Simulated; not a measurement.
# Infrared and Raman lines of PbI₂

PbI₂, cubic, space group Fm3̄m (No. 225); a = 7.790 Å. Zone-centre modes computed with PBEsol by linear response (a plane-wave cutoff of 420 eV and 8 × 8 × 8 k-points), at the computed lattice constants. Each line is drawn with a width of 4 cm⁻¹, chosen for the plot; the lines are those of transverse modes, and the longitudinal ones of polar modes lie higher.

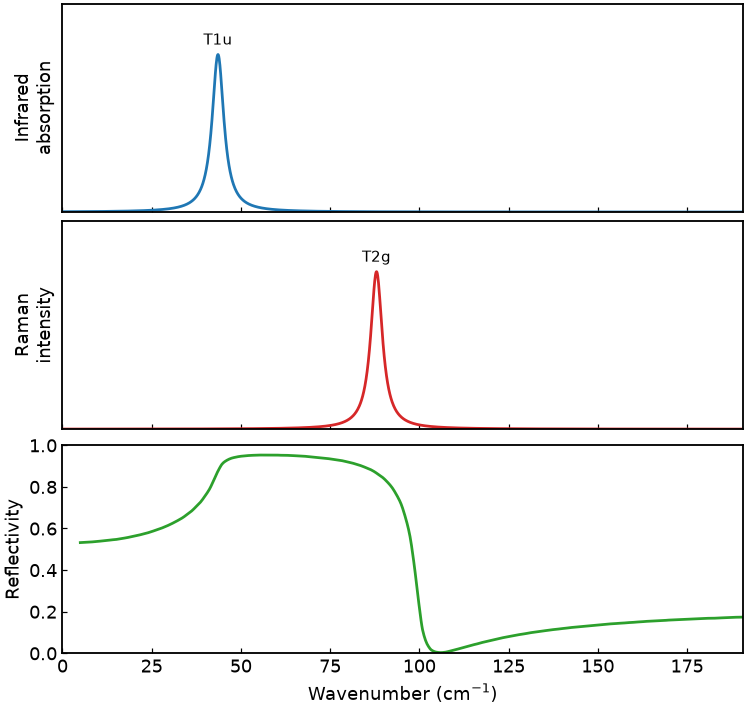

Of the 9 modes at the zone centre three are acoustic. The other 6 lie at two frequencies. Only the T1u mode at 43.6 cm⁻¹ shows in the infrared spectrum. Only the T2g mode at 88.0 cm⁻¹ shows in the Raman spectrum. No mode appears in both spectra, as must be in a crystal with inversion symmetry. So soft a polar mode, at 44 cm⁻¹, depends strongly on volume and functional: the crystal is close to becoming ferroelectric. The vibrations raise the dielectric constant from 7.71 (electrons alone) to 40.4. By the Lyddane–Sachs–Teller relation the longitudinal partner of the single infrared mode then lies at 100 cm⁻¹. More than 80 % of the light is reflected from about 40 to 90 cm⁻¹: the reststrahlen band. The reflectivity treats each mode as an oscillator whose damping is assumed to be 2 % of its frequency. Away from the zone centre this structure has imaginary frequencies with PBEsol, so it isn't stable at this level.

The structure was drawn up for calculations; no measured crystal of this kind stands behind it.

Cost of the run (DFPT phonons and Raman tensors, PBEsol, PbI2, 3 atoms, k-mesh 8×8×8, cutoff 420 eV): 6.2 min of wall time on 4 threads of Arm Neoverse V1, shared host.
